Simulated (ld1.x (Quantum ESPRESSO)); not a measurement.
# Pa: pseudopotential generation

- system: protactinium (Pa, Z = 91), core [Xe] 4f14 5d10, reference valence 5f2 6s2 6p6 6d1 7s2 7p0, valence charge 13.
- method: RRKJ potential, PBE, scalar-relativistic, made with ld1.x (Quantum ESPRESSO) 7.5

## The input
```
 &input
   title='Pa', zed=91., rel=1, dft='PBE', iswitch=3,
   config='[Rn] 5f2 6d1 7s2 7p0',
   nld=4, rlderiv=3.50, eminld=-5.0, emaxld=5.0, deld=0.02
 /
 &inputp
   pseudotype=2, tm=.false., rho0=0.01, lloc=2,
   nlcc=.false.,
   file_pseudopw='Pa.UPF', file_wfcaegen='ae.wfc', file_wfcncgen='nc.wfc', file_beta='beta', file_chi='chi'
 /
4
6S  1  0   2.00   0.00  2.55  2.55  0.0
6P  2  1   6.00   0.00  2.00  2.00  0.0
5F  4  3   2.00   0.00  1.45  1.45  0.0
6D  3  2   1.00   0.00  3.20  3.20  0.0
 &test
   configts(1)='5f2 6s2 6p6 6d1 7s2 7p0'
 /
```

Run as:
```bash
ld1.x < Pa.in > Pa.out
```

## The program's output
```
     Program LD1 v.7.5
     --------------------------- All-electron run ----------------------------

     Pa
     scalar relativistic calculation

     atomic number is 91.00
     dft =PBE   lsd =0 sic =0 latt =0  beta=0.20 tr2=1.0E-14
     Exchange-correlation= PBE
                           (   1   4   3   4   0   0   0)
     mesh =1291 r(mesh) = 100.90107 a.u. xmin = -7.00 dx = 0.01250
     1 Ry =  13.60569312 eV, c = 137.03599908

     n l     nl                  e(Ry)          e(Ha)          e(eV)
     1 0     1S 1( 2.00)     -8309.3682     -4154.6841   -113054.7136
     2 0     2S 1( 2.00)     -1547.1086      -773.5543    -21049.4855
     2 1     2P 1( 6.00)     -1289.2158      -644.6079    -17540.6744
     3 0     3S 1( 2.00)      -389.0937      -194.5469     -5293.8897
     3 1     3P 1( 6.00)      -317.3391      -158.6695     -4317.6178
     4 0     4S 1( 2.00)       -98.3996       -49.1998     -1338.7954
     4 1     4P 1( 6.00)       -74.9632       -37.4816     -1019.9258
     3 2     3D 1(10.00)      -254.2546      -127.1273     -3459.3097
     5 0     5S 1( 2.00)       -21.6565       -10.8282      -294.6516
     5 1     5P 1( 6.00)       -14.4733        -7.2367      -196.9195
     4 2     4D 1(10.00)       -51.0837       -25.5419      -695.0297
     6 0     6S 1( 2.00)        -3.3570        -1.6785       -45.6739
     5 2     5D 1(10.00)        -6.8434        -3.4217       -93.1086
     4 3     4F 1(14.00)       -25.6422       -12.8211      -348.8803
     6 1     6P 1( 6.00)        -1.6463        -0.8231       -22.3986
     5 3     5F 1( 2.00)        -0.1726        -0.0863        -2.3489
     6 2     6D 1( 1.00)        -0.1739        -0.0869        -2.3655
     7 0     7S 1( 2.00)        -0.3059        -0.1529        -4.1615
     7 1     7P 1( 0.00)        -0.0856        -0.0428        -1.1643

     final scf error:  9.7E-15 reached in  32 iterations

     Etot =  -54411.832581 Ry,  -27205.916291 Ha, -740310.696359 eV

     Ekin =   63787.026326 Ry,   31893.513163 Ha,  867866.705417 eV
     Encl = -137565.747270 Ry,  -68782.873635 Ha,-1871677.341586 eV
     Eh   =   20292.241777 Ry,   10146.120889 Ha,  276090.014398 eV
     Exc  =    -925.353414 Ry,    -462.676707 Ha,  -12590.074588 eV

     normalization and overlap integrals

     s(1S/1S) =  1.000000  <r> =   0.0139  <r2> =    0.0003  r(max) =   0.0082
     s(2S/2S) =  1.000000  <r> =   0.0582  <r2> =    0.0040  r(max) =   0.0492
     s(2P/2P) =  1.000000  <r> =   0.0541  <r2> =    0.0036  r(max) =   0.0419
     s(3S/3S) =  1.000000  <r> =   0.1502  <r2> =    0.0258  r(max) =   0.1390
     s(3P/3P) =  1.000000  <r> =   0.1543  <r2> =    0.0276  r(max) =   0.1407
     s(4S/4S) =  1.000000  <r> =   0.3258  <r2> =    0.1197  r(max) =   0.3093
     s(4P/4P) =  1.000000  <r> =   0.3506  <r2> =    0.1395  r(max) =   0.3293
     s(3D/3D) =  1.000000  <r> =   0.1403  <r2> =    0.0230  r(max) =   0.1152
     s(5S/5S) =  1.000000  <r> =   0.6818  <r2> =    0.5194  r(max) =   0.6467
     s(5P/5P) =  1.000000  <r> =   0.7680  <r2> =    0.6617  r(max) =   0.7147
     s(4D/4D) =  1.000000  <r> =   0.3642  <r2> =    0.1526  r(max) =   0.3334
     s(6S/6S) =  1.000000  <r> =   1.5090  <r2> =    2.5431  r(max) =   1.3863
     s(5D/5D) =  1.000000  <r> =   0.9066  <r2> =    0.9337  r(max) =   0.8201
     s(4F/4F) =  1.000000  <r> =   0.3622  <r2> =    0.1539  r(max) =   0.2906
     s(6P/6P) =  1.000000  <r> =   1.8638  <r2> =    3.9117  r(max) =   1.6514
     s(5F/5F) =  1.000000  <r> =   1.6147  <r2> =    3.3747  r(max) =   1.1070
     s(6D/6D) =  1.000000  <r> =   3.3389  <r2> =   13.3847  r(max) =   2.4636
     s(7S/7S) =  1.000000  <r> =   4.1363  <r2> =   19.3408  r(max) =   3.5400
     s(7P/7P) =  1.000000  <r> =   6.1627  <r2> =   43.6164  r(max) =   5.0236

     ------------------------ End of All-electron run ------------------------

     --------------------- Generating NC pseudopotential ---------------------

      Generating local pot.: lloc=2, matching radius rcloc =   3.2000

      Wfc   6S  rcut= 2.558  Estimated cut-off energy=        8.68 Ry
      Using 4 Bessel functions for this wfc, rho(0) = 0.010
      This function has    0 nodes for 0 < r <    2.558

      Wfc   6P  rcut= 1.992  Estimated cut-off energy=       44.83 Ry
     l=   1 Node at 0.48511975
      This function has    1 nodes for 0 < r <    1.992

 %%%%%%%%%%%%%%%%%%%%%%%%%%%%%%%%%%%%%%%%%%%%%%%%%%%%%%%%%%%%%%%%%%%%%%%%%%%%%%
     Error in routine compute_phi (1):
     phi has nodes before r_c
 %%%%%%%%%%%%%%%%%%%%%%%%%%%%%%%%%%%%%%%%%%%%%%%%%%%%%%%%%%%%%%%%%%%%%%%%%%%%%%

     stopping ...
```

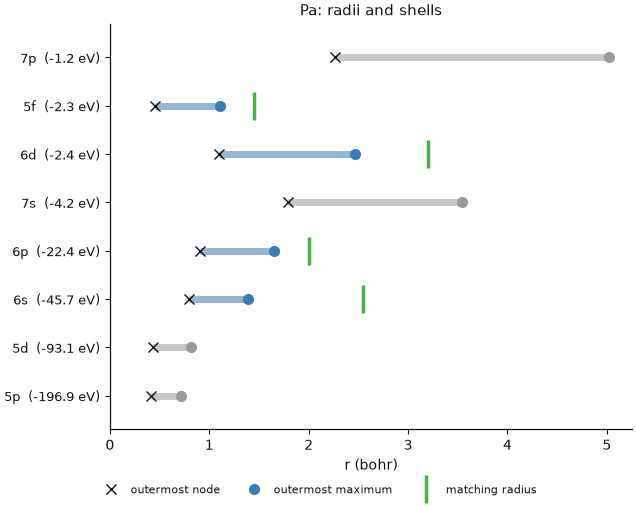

*Outer shells of the all-electron reference atom: each bar runs from the outermost node (or the nucleus) to the outermost maximum of u(r); the tick is the radius chosen for the pseudo-wave. Shells without a tick have no pseudo-wave of their own. Levels, nodes and maxima are from ld1.x, scalar-relativistic.*

- Radii against the shells: 6s: 2.55 bohr, outside the maximum; 6p: 2.00 bohr, outside the maximum; 6d: 3.20 bohr, outside the maximum; 5f: 1.45 bohr, outside the maximum.

## What the run reported

- outcome: ended with an error
- hardware: 1 CPU thread, shared host

## Diagnosis

The generator stopped with the message “compute_phi: phi has nodes before r_c”. In words: the RRKJ expansion in Bessel functions gave a pseudo-wave with a node inside its radius.

The run behind this lasted 0.16 s of wall time on one thread (processor not recorded).
